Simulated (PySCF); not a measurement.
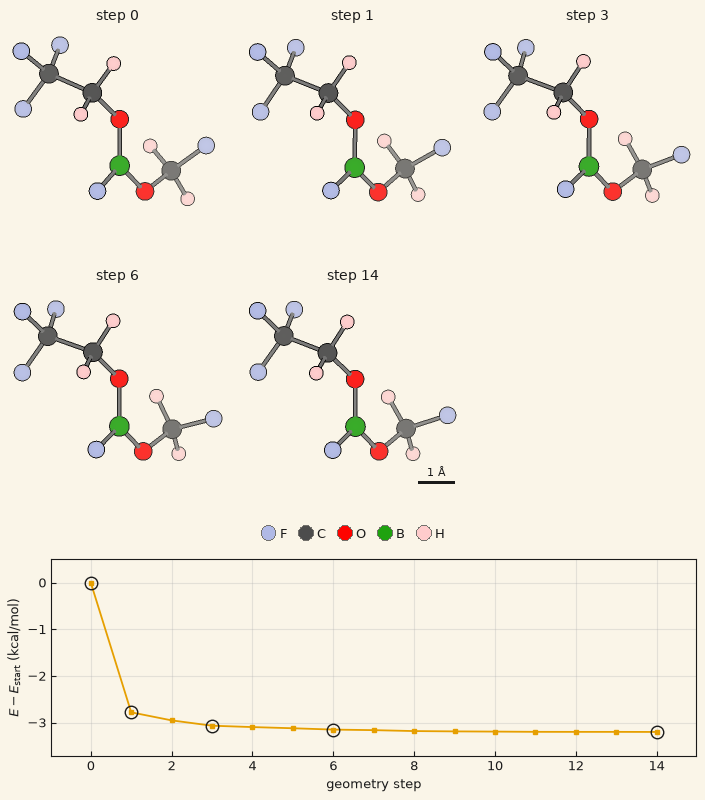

Frames of a relaxation of C3H4BF5O2, marked on the history of the run. Style: ball-and-stick. Shown from a free direction.

The start comes from GFN2-xTB. Its atoms were then displaced at random by about 0.01 Å.

Method: PBE0-D3(BJ)/def2-SVP geometry optimisation, gas phase (PySCF 2.14.0, density-fitted response routines). 

Question: Describe the path.

Answer: Over 14 geometry steps the energy falls by 3.20 kcal/mol. An H atom moves most after the best rigid fit: 0.39 Å. By element the largest moves are H 0.39 Å, F 0.34 Å, C 0.08 Å, B 0.04 Å, O 0.03 Å. Some distances before and after: B–O 1.391 → 1.354 Å, B–O 1.326 → 1.356 Å, C–F 1.364 → 1.336 Å, C–C 1.536 → 1.514 Å. Among the angles between lasting bonds that change: O–B–F 114.9° → 118.2°, O–C–H 107.0° → 109.5°, H–C–H 111.2° → 109.1°. Cost: 2.9 min on 2 threads of Intel(R) Xeon(R) Platinum 8259CL CPU @ 2.50GHz, with other jobs on the host. From step 0 to 1: an H atom moves most (0.21 Å), energy −2.78 kcal/mol. From step 1 to 3: an F atom moves most (0.24 Å), energy −0.29 kcal/mol. From step 3 to 6: F and H atoms move most (0.14 Å), energy −0.08 kcal/mol. From step 6 to 14: an F atom moves most (0.12 Å), energy −0.05 kcal/mol.

| step | E − E(0), kcal/mol |
| --- | --- |
| 0 | 0.00 |
| 1 | -2.78 |
| 2 | -2.95 |
| 3 | -3.07 |
| 4 | -3.10 |
| 5 | -3.12 |
| 6 | -3.15 |
| 7 | -3.16 |
| 8 | -3.18 |
| 9 | -3.19 |
| 10 | -3.19 |
| 11 | -3.20 |
| 12 | -3.20 |
| 13 | -3.20 |
| 14 | -3.20 |
